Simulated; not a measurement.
# 1T-MnSSe bilayer (like faces together) in a perpendicular field, part 2 of 4

What dipole does a perpendicular field induce in the 1T-MnSSe bilayer (like faces together)? A positive field points along +c.

Plane-wave DFT, PBE-D4, built-in PAW.

So far. Step 2 (Relaxing the slab): The lattice constant a goes from 3.408 to 3.332 Å.

### Step 3. Atoms held, field 0

A sawtooth potential applies the field, turning back in the middle of the vacuum. With the dipole correction the typed value is the field outside the slab. The induced dipole is small, so the SCF threshold is tight.

The cell differs from the one that the last finished run ended in (c 47.952 → 26.342 Å).

input.yaml reads:

```yaml
crystal:
  lattice:
    - [3.3318591227, 0.0, 0.0]
    - [-1.6659295613, 2.8854746421, 0.0]
    - [0.0, 0.0, 26.3417004015]
  atoms:
    - { symbol: Se, position: [0.6666666667, 0.3333333333, 0.3416635928], spin: -0.04 }
    - { symbol: Mn, position: [0.0, 0.0, 0.3997398298], spin: 2.55 }
    - { symbol: S, position: [0.3333333333, 0.6666666667, 0.4476786081], spin: -0.02 }
    - { symbol: Se, position: [0.0, 0.0, 0.6583364072], spin: -0.04 }
    - { symbol: Mn, position: [0.3333333333, 0.6666666667, 0.6004266469], spin: 2.55 }
    - { symbol: S, position: [0.6666666667, 0.3333333333, 0.5522625707], spin: -0.03 }
magnetization:
  spin_polarized: true
kpoints:
  mp_grid: { grid: [18, 18, 1] }
  band_path:
    path: [[0, 0, 0], [0.5, 0, 0], [0.33333333, 0.33333333, 0], [0, 0, 0]]
    npoints: 16
hamiltonian:
  xc: pbe
  dispersion: d4
scf:
  occupations: { method: fermi_dirac, width: 0.05 }
  convergence: { dr2_threshold: 1.0e-10 }
efield:
  axis: 3
  dipole_correction: true
  ramp_position: 0.97
  ramp_width: 0.06
  amplitude: 0
output:
  dos: { projected: true, e_range: [-6, 5] }
  bader: true
  write_potential: true
  write_density: true
  volumetric_format: npy
  elf: true
```

Launch:

```sh
> dft run input.yaml --threads 4 --pin off --max-ram 6144MiB --backend cpu --events-out ev --progress --plain --runs-dir out
```

Numbers of over 12 decimals in the logs are rounded to 6 here.

The program printed:

```text
[...]
Crystal: 6 atoms, lattice volume = 253.249 Å³
Basis set: ecut = 420 eV, 5021 PW (Γ)
Bands: 48, of which v1, the nominal top of the filled ones, is band 37 counted from 1 (36 counted from 0)
Symmetry: 6 space group operations
k-points: 37 of 324 (time reversal used)
[...]
Starting moments: Σ|m| = 5.23 μB on 6 of 6 sites
[...]
SCF iter   1: F=—  HF=-20542.524804 eV  |F-HF|=—  |Δ(HF+E_count)|=         —  Δρ=2.05e-2 (↑1.74e-2 ↓2.05e-2)  dr2=1.97e0  dr2_m=4.85e-1  M=5.161 μB ∫|m|=5.783 μB  β_m=1.00  ethr=2.54e-3  p=-0.000 e·Å  D=-3.46e-11 V/Å  ΔV_dip=0.00 eV  dr2_dipole=2.51e-5  V_vac-E_F(+/−)=5.47/5.47 eV  ⟨swp⟩=1.0  Hψ=21313  notcnv=0
[...]
efield: sawtooth ramp at fractional position 0.9700 (set: `efield.ramp_position`, or a place that a band, a saddle search or an elastic batch's reference lends), width 0.0600; the density the first Hamiltonian is built on has a dipole p = -0.000 e·Å; the dipole correction subtracts the counter field D = -3.46e-11 V/Å, which shifts the + side's vacuum level by +0.00 eV against the − side's; the planar-averaged density in the ramp window peaks in size at 1.4e-5 e/Å³
[...]
SCF iter   2: F=—  HF=-20543.510771 eV  |F-HF|=—  |Δ(HF+E_count)|=   9.86e-1  Δρ=8.25e-3 (↑6.66e-3 ↓8.25e-3)  dr2=3.48e-1  dr2_m=1.84e-2  M=5.262 μB ∫|m|=5.962 μB  β_m=0.38  ethr=2.54e-3  p=0.000 e·Å  D=2.32e-4 V/Å  ΔV_dip=-0.01 eV  dr2_dipole=1.09e-5  V_vac-E_F(+/−)=4.80/4.81 eV  ⟨swp⟩=3.0  Hψ=7690  notcnv=0  defer=102
density mixer auto → msr1: a metal under ldos (density of states about μ 0.93 of a free-electron gas's, 36 screened modes)
SCF iter   3: F=—  HF=-20544.709444 eV  |F-HF|=—  |Δ(HF+E_count)|=    1.20e0  Δρ=3.90e-3 (↑3.65e-3 ↓3.90e-3)  dr2=6.64e-2  dr2_m=1.10e-2  M=5.323 μB ∫|m|=5.999 μB  β_m=0.64  ethr=4.70e-4  p=0.001 e·Å  D=5.71e-4 V/Å  ΔV_dip=-0.02 eV  dr2_dipole=1.38e-7  V_vac-E_F(+/−)=4.76/4.78 eV  ⟨swp⟩=2.8  Hψ=6218  notcnv=0  defer=223
[...]
SCF iter  21: F=-20545.227018 eV  HF=-20545.227018 eV  |F-HF|=3.64e-12  |Δ(HF+E_count)|=  5.82e-11  Δρ=5.52e-8 (↑3.22e-8 ↓5.52e-8)  dr2=2.18e-11  dr2_m=1.11e-12  M=5.356 μB ∫|m|=5.900 μB  ethr=1.00e-12  p=0.000 e·Å  D=3.29e-4 V/Å  ΔV_dip=-0.01 eV  dr2_dipole=5.56e-13  V_vac-E_F(+/−)=5.00/5.01 eV  ⟨swp⟩=11.3  Hψ=12369  notcnv=0
[...]
SCF 1 converged in 21 iterations: F = -20545.227018 eV  dr2 = 2.18e-11
[...]
NSCF: frozen V_eff on 49 k-points
efield: sawtooth ramp at fractional position 0.9700 (kept from the solve that this one continues, or follows in the run), width 0.0600; the density the first Hamiltonian is built on has a dipole p = 0.000 e·Å; the dipole correction subtracts the counter field D = 3.29e-4 V/Å, which shifts the + side's vacuum level by -0.01 eV against the − side's; the planar-averaged density in the ramp window peaks in size at 1.4e-5 e/Å³
SCF converged after 21 iterations
Magnetization: 5.3560 μB (39.6780 up, 34.3220 down)
Absolute magnetization: 5.8941 μB (∫|ρ↑−ρ↓|, with the PAW one-centre terms)
[...]
Per-site moments (μB) at R_I (Å): [(-0.040695, 1.013844), (2.539436, 0.949204), (-0.029612, 0.949204), (-0.043195, 1.012719), (2.540462, 0.950550), (-0.032693, 0.950550)]
Free energy (F): -20545.227018 eV
[...]
Internal energy: -20545.205260 eV  (E = F + TS)
E sigma→0 (E₀):  -20545.216139 eV
Entropy (-TS):   -0.021758 eV (-3.626 meV/atom)
Fermi energy:    1.544434 eV
Dipole field:    D = 0.000329 V/Å  (p = 0.000460 e·Å, saw-weighted, corrected)
Work function:   Φ+ = 4.9968 eV   Φ− = 5.0055 eV
Levels:          The Fermi level and band energies are counted from a zero that moves with the ramp; work functions are not
[...]
--- Band table (eV; the first three rows and the last of 74) ---
  k-point 0 ↑: bands = [... 33 lower, -0.6436, -0.3907, 1.2391, 1.7595, 1.7595, 1.8953, 1.8953, 3.7069, ... 7 higher]
  k-point 1 ↑: bands = [... 33 lower, -0.6188, -0.3785, 1.0562, 1.7120, 1.7313, 1.7951, 1.8735, 3.4662, ... 7 higher]
  k-point 2 ↑: bands = [... 33 lower, -0.5854, -0.2478, 0.6788, 1.2877, 1.6403, 1.7650, 1.7958, 2.9661, ... 7 higher]
  k-point 36 ↓: bands = [... 33 lower, -0.9560, 2.2289, 2.2455, 2.5070, 2.5257, 2.6252, 2.6312, 3.2643, ... 7 higher]
--- Bader charges: 6 sites ---
  site symbol  charge [e]  shift [e]    m [muB]
     0     Se     -0.4502     0.0010    -0.0381
     1     Mn      1.0608     0.0011     2.7188
     2      S     -0.6095     0.0001     0.0021
     3     Se     -0.4509     0.0010    -0.0421
     4     Mn      1.0611     0.0011     2.7181
     5      S     -0.6113     0.0001    -0.0028
  estimated error of the sums over rays = 5.6e-4 e
```

Elapsed: 53 s, on 4 threads of Intel Xeon Platinum 8488C (Sapphire Rapids), shared host; peak memory 1.3 GiB.

Numbers from this step:

```
energy at zero smearing   : -20545.2161 eV
total moment              : 5.356 μB
site moments              : -0.04070, 2.539, -0.02961, -0.04319, 2.540, -0.03269 μB
work function, upper face : 4.997 eV
dipole along the normal   : 4.60e-4 e·Å
```

Running mean over a fixed 2.8 Å (it still follows the layers) of the planar mean; the ramp of the sawtooth is left out. Table of electron's electrostatic potential energy less the Fermi level by z:

```tsv
z (Å)	electron's electrostatic potential energy less the Fermi level (eV)
4	5.01
5	5.00
6	4.95
7	3.95
8	0.559
9	-3.62
10	-7.20
11	-7.72
12	-3.80
13	-1.02
14	-2.19
15	-6.90
16	-7.61
17	-5.38
18	-0.712
19	2.89
20	4.85
21	4.99
22	5.00
23	5.00
```

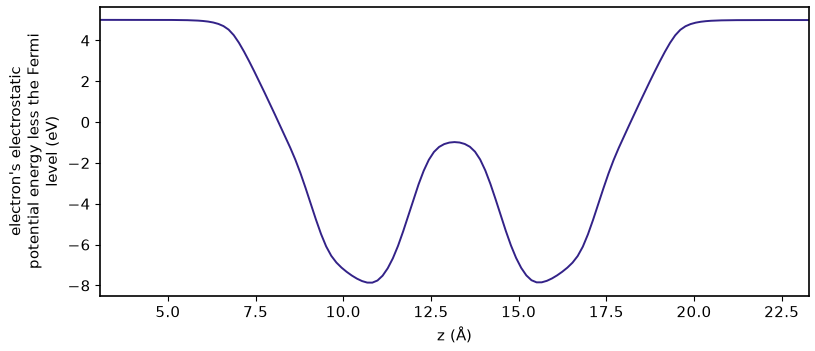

Electron's electrostatic potential energy less the Fermi level against z.

The density of states has structure finer than the step of the table below, so its rows give means over 0.5 eV, whole bins alone (the curve runs from -6 to 1.99 eV). Peaks (eV: height): total -4.46: 10.1, -3.88: 20.3, -3.05: 14.6, -2.99: 11.5, -2.06: 10.6, 0.92: 19.6, 1.20: 14.4; up -5.17: 5.84, -4.46: 6.20, -3.99: 8.77, -3.88: 17.9, -2.14: 6.55, -2.06: 8.36, 1.58: 7.60; down -4.95: 6.00, -3.05: 11.8, -2.99: 8.31, 0.29: 7.36, 0.92: 17.8, 1.20: 12.1, 1.88: 7.65.

Density of states against energy, zero at the Fermi level; means over each step; values in states/eV a cell:

```tsv
energy (eV)	total	up	down
-5.5	3.35	1.84	1.51
-5.0	6.42	3.45	2.97
-4.5	4.30	2.27	2.03
-4.0	7.37	5.82	1.55
-3.5	4.36	1.57	2.79
-3.0	7.63	3.38	4.25
-2.5	6.02	3.63	2.40
-2.0	6.82	4.40	2.42
-1.5	5.85	3.71	2.14
-1.0	3.37	2.33	1.04
-0.5	1.44	1.14	0.303
0.0	2.74	0.933	1.81
0.5	3.82	1.27	2.55
1.0	9.11	2.25	6.86
1.5	4.64	3.70	0.946
```

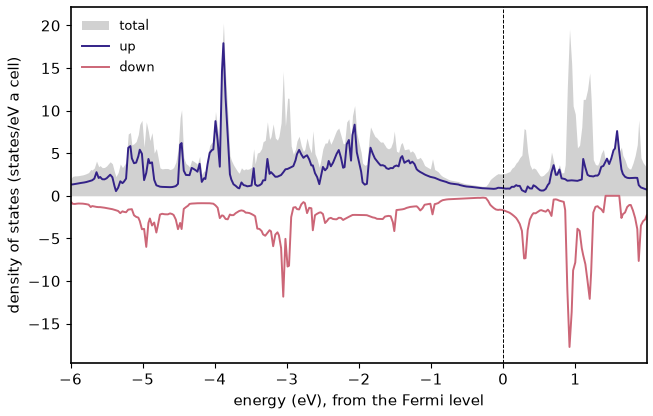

Density of states against energy. Down spins are drawn negative.

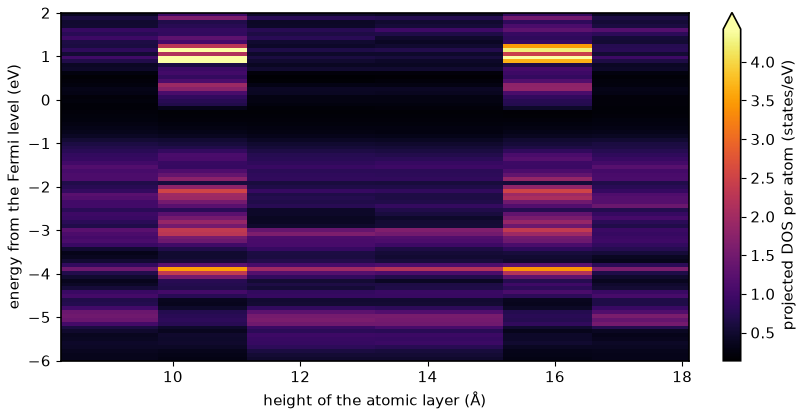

Projected DOS per atom over height of the atomic layer and energy from the Fermi level. Layers: Se Mn S S Mn Se from below.

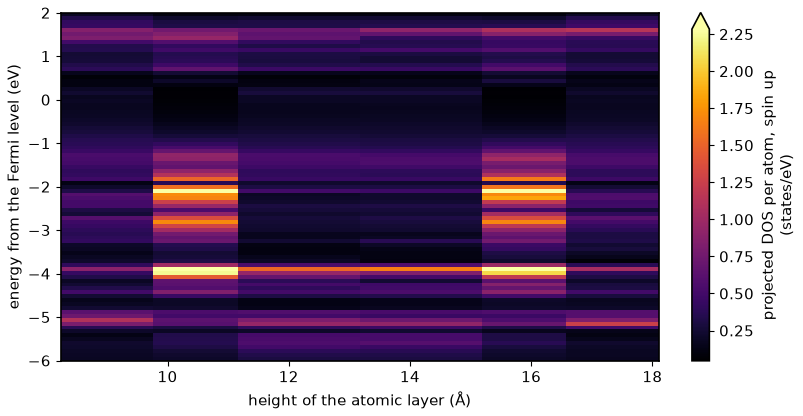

Projected DOS per atom, spin up over height of the atomic layer and energy from the Fermi level. Layers: Se Mn S S Mn Se from below.

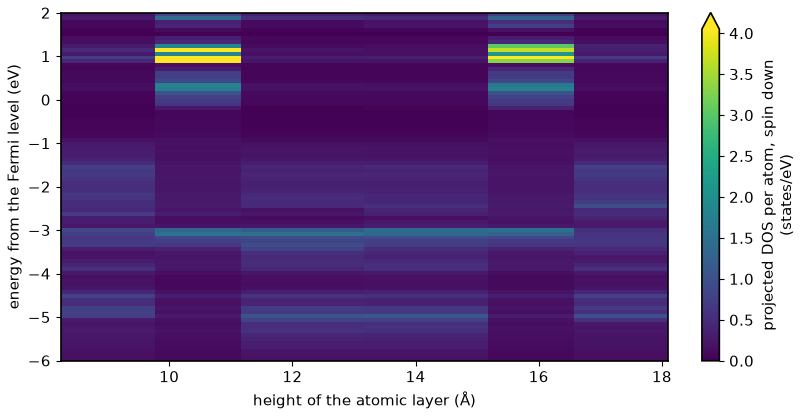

Projected DOS per atom, spin down over height of the atomic layer and energy from the Fermi level. Layers: Se Mn S S Mn Se from below.

Deep bands are left out, so band numbers here count from the lowest band kept and differ from the log's. The electronic bands at the labelled points (eV, zero at the Fermi level; # counts the bands kept):

```tsv
point	up #15	up #16	up #17	up #18	down #11	down #12	down #13	down #14
Γ	0.21	0.21	0.35	0.35	-0.03	-0.03	0.30	0.30
M	-1.75	-1.74	-1.68	-1.59	-1.66	-1.55	-0.24	-0.21
K	-1.60	-1.55	-1.39	-1.38	-2.61	-2.50	0.68	0.70
Γ	0.21	0.21	0.35	0.35	-0.03	-0.03	0.30	0.30
```

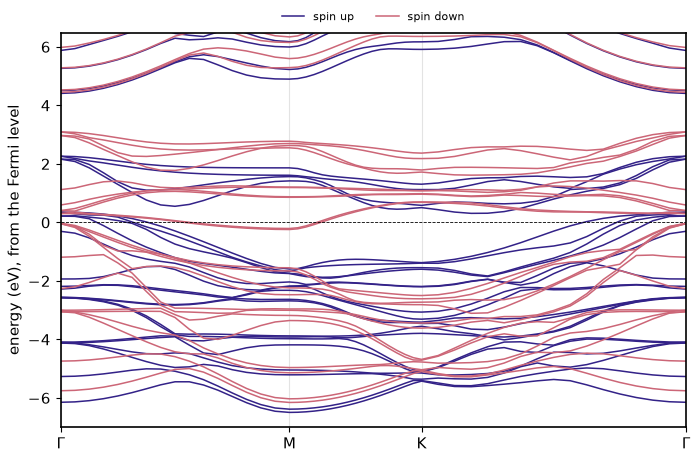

Electronic bands along the path; the two colours are the two spins.

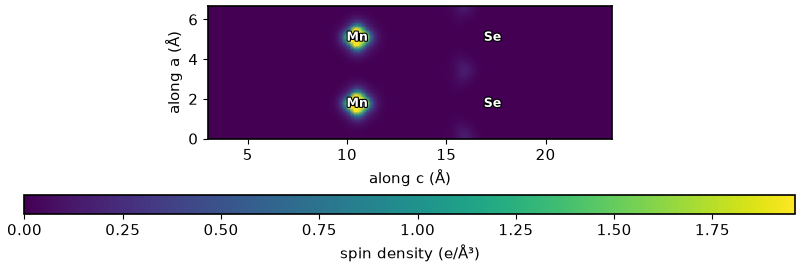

Spin density in the ca plane at fractional y = 0.000, with atoms of Mn and Se within 0.2 Å of it. The map starts off the cell's origin, so that atoms lie inside it. The far vacuum is left out of the map.

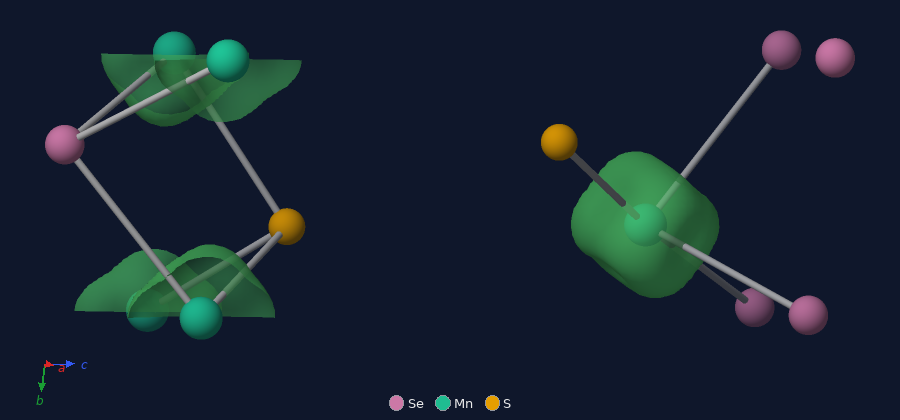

Surface of spin density = 0.33 e/Å³, which holds about 70 % of the integral of its size. Bonds to atoms that aren't drawn are left out.

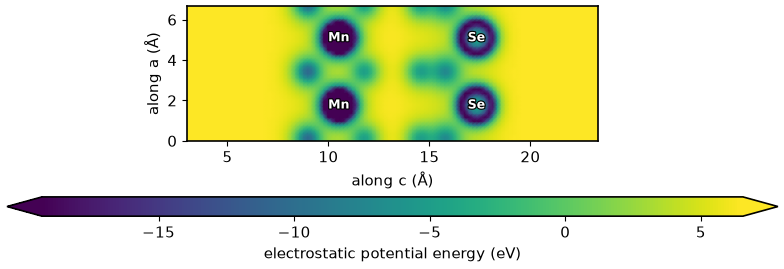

Electrostatic potential energy in the ca plane at fractional y = 0.000, with atoms of Mn and Se within 0.2 Å of it. With pseudopotentials it is smooth inside the atoms' cores, unlike the true potential. The map starts off the cell's origin, so that atoms lie inside it. The far vacuum is left out of the map.

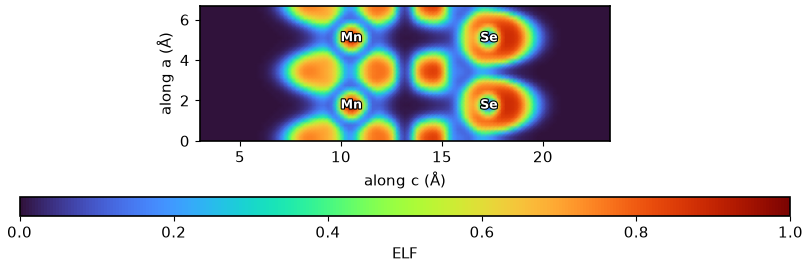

ELF in the ca plane at fractional y = 0.000, with atoms of Mn and Se within 0.2 Å of it. It is the smooth field of the valence electrons, not physical close to the nuclei. The map starts off the cell's origin, so that atoms lie inside it. The far vacuum is left out of the map.

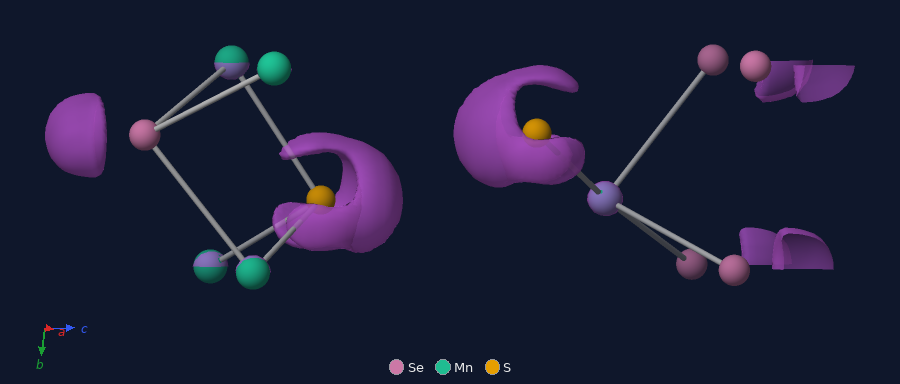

Surface of ELF = 0.85. Bonds to atoms that aren't drawn are left out.

The work function of the upper face is 5.00 eV.

### Step 4. Atoms held, field 0.1 V/Å

input.yaml: that of step 3 with these lines changed.

```diff
@@ -28,8 +28,6 @@
   dipole_correction: true
-  ramp_position: 0.97
-  ramp_width: 0.06
-  amplitude: 0
+  ramp_position: 0.9582
+  ramp_width: 0.0835
+  amplitude: 0.1
 output:
-  dos: { projected: true, e_range: [-6, 5] }
-  bader: true
   write_potential: true
@@ -37,2 +35 @@
   volumetric_format: npy
-  elf: true
```

The program printed:

```text
[...]
Crystal: 6 atoms, lattice volume = 253.249 Å³
Basis set: ecut = 420 eV, 5021 PW (Γ)
Bands: 48, of which v1, the nominal top of the filled ones, is band 37 counted from 1 (36 counted from 0)
Symmetry: 6 space group operations
k-points: 37 of 324 (time reversal used)
[...]
Starting moments: Σ|m| = 5.23 μB on 6 of 6 sites
[...]
k-point 1 ↑: bands = [... 33 lower, -0.6120, -0.3790, 1.0560, 1.7116, 1.7310, 1.7949, 1.8732, 3.4657, ... 7 higher]
  k-point 2 ↑: bands = [... 33 lower, -0.5779, -0.2481, 0.6785, 1.2873, 1.6399, 1.7648, 1.7955, 2.9656, ... 7 higher]
  k-point 36 ↓: bands = [... 33 lower, -0.9575, 2.2255, 2.2482, 2.5025, 2.5300, 2.6260, 2.6292, 3.2675, ... 7 higher]
[key lines of the parts left out:]
SCF converged after 21 iterations
Magnetization: 5.3561 μB (39.6780 up, 34.3220 down)
Free energy (F): -20545.229887 eV
Fermi energy:    1.544098 eV
Dipole field:    D = 0.040667 V/Å  (p = 0.056916 e·Å, saw-weighted, corrected)
```

The job ended after 42 s (4 threads; peak memory 1.3 GiB; 2.7 min of CPU time).

The dipole is 0.0569 e·Å.

### Step 5. Single point, field -0.1 V/Å

input.yaml: that of step 4 with these lines changed.

```diff
@@ -30,3 +30,3 @@
   ramp_width: 0.0835
-  amplitude: 0.1
+  amplitude: -0.1
 output:
```

The program printed:

```text
[...]
Crystal: 6 atoms, lattice volume = 253.249 Å³
Basis set: ecut = 420 eV, 5021 PW (Γ)
Bands: 48, of which v1, the nominal top of the filled ones, is band 37 counted from 1 (36 counted from 0)
Symmetry: 6 space group operations
k-points: 37 of 324 (time reversal used)
[...]
Starting moments: Σ|m| = 5.23 μB on 6 of 6 sites
[...]
k-point 1 ↑: bands = [... 33 lower, -0.6188, -0.3788, 1.0557, 1.7113, 1.7307, 1.7949, 1.8732, 3.4656, ... 7 higher]
  k-point 2 ↑: bands = [... 33 lower, -0.5904, -0.2480, 0.6783, 1.2873, 1.6397, 1.7645, 1.7955, 2.9653, ... 7 higher]
  k-point 36 ↓: bands = [... 33 lower, -0.9552, 2.2315, 2.2420, 2.5106, 2.5206, 2.6205, 2.6356, 3.2603, ... 7 higher]
[key lines of the parts left out:]
SCF converged after 21 iterations
Magnetization: 5.3559 μB (39.6780 up, 34.3220 down)
Free energy (F): -20545.229794 eV
Fermi energy:    1.543995 eV
Dipole field:    D = -0.040011 V/Å  (p = -0.055997 e·Å, saw-weighted, corrected)
```

The job ended after 42 s (4 threads; peak memory 1.3 GiB).

The dipole is -0.0560 e·Å.

### Step 6. Single point, field 0.5 V/Å

input.yaml: that of step 5 with these lines changed.

```diff
@@ -28,5 +28,5 @@
   dipole_correction: true
-  ramp_position: 0.9582
-  ramp_width: 0.0835
-  amplitude: -0.1
+  ramp_position: 0.8962
+  ramp_width: 0.2075
+  amplitude: 0.5
 output:
```

The program printed:

```text
[...]
Crystal: 6 atoms, lattice volume = 253.249 Å³
Basis set: ecut = 420 eV, 5021 PW (Γ)
Bands: 48, of which v1, the nominal top of the filled ones, is band 37 counted from 1 (36 counted from 0)
Symmetry: 6 space group operations
k-points: 37 of 324 (time reversal used)
[...]
Starting moments: Σ|m| = 5.23 μB on 6 of 6 sites
[...]
k-point 1 ↑: bands = [... 33 lower, -0.5769, -0.3880, 1.0468, 1.6998, 1.7195, 1.7882, 1.8660, 3.4521, ... 7 higher]
  k-point 2 ↑: bands = [... 33 lower, -0.5576, -0.2547, 0.6698, 1.2778, 1.6286, 1.7563, 1.7881, 2.9518, ... 7 higher]
  k-point 36 ↓: bands = [... 33 lower, -0.9714, 2.2039, 2.2509, 2.4761, 2.5393, 2.5972, 2.6375, 3.2725, ... 7 higher]
[key lines of the parts left out:]
SCF converged after 22 iterations
Magnetization: 5.3564 μB (39.6782 up, 34.3218 down)
Free energy (F): -20545.297845 eV
Fermi energy:    1.534854 eV
Dipole field:    D = 0.202173 V/Å  (p = 0.282949 e·Å, saw-weighted, corrected)
```

It took 43 s on 4 threads; peak memory 1.3 GiB.

The dipole is 0.283 e·Å.

[end of part 2 of 4]

[Logs are printed without paths, hosts, clocks, repeated set-up lines and the standing remarks that a program may print on its own settings, such as how far it seeks lower states.]

[Hosts, paths, dates, database ids (printed as entryN), source tags and the programs' standing remarks are cut or masked in the printed files.]

[Maps of the electrostatic potential energy from the program leave out the sawtooth potential of an applied field or a dipole correction, so their vacuum need not be flat; planar profiles and work functions include it.]
